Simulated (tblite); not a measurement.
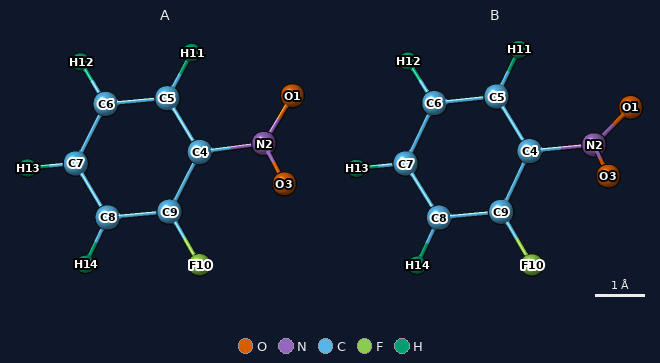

Two geometries of C6H4FNO2, drawn at one scale. One is the start of a relaxation, the other its converged end. A ball-and-stick model, seen from a free direction.

These are results of tblite, GFN2-xTB geometry optimisation, gas phase, not measurements. 

Question: Which geometry has the lower energy?

Answer: Structure A is the relaxed one. The energy falls by 3.76 kcal/mol in 48 geometry steps. The largest move after the best rigid fit is that of O1, 0.38 Å. By element the largest moves are O 0.38 Å, H 0.10 Å, F 0.07 Å, C 0.06 Å, N 0.03 Å. Near-neighbour distances that change, for instance: N2–O3 1.257 → 1.207 Å, O1–N2 1.235 → 1.212 Å, C5–C6 1.399 → 1.380 Å, C7–H13 1.095 → 1.079 Å. Among the angles between lasting bonds that change: N2–C4–C9 119.1° → 122.3°, C4–C5–H11 120.9° → 118.1°. Among other motions, torsion angles change about N2–C4 by about 20°.
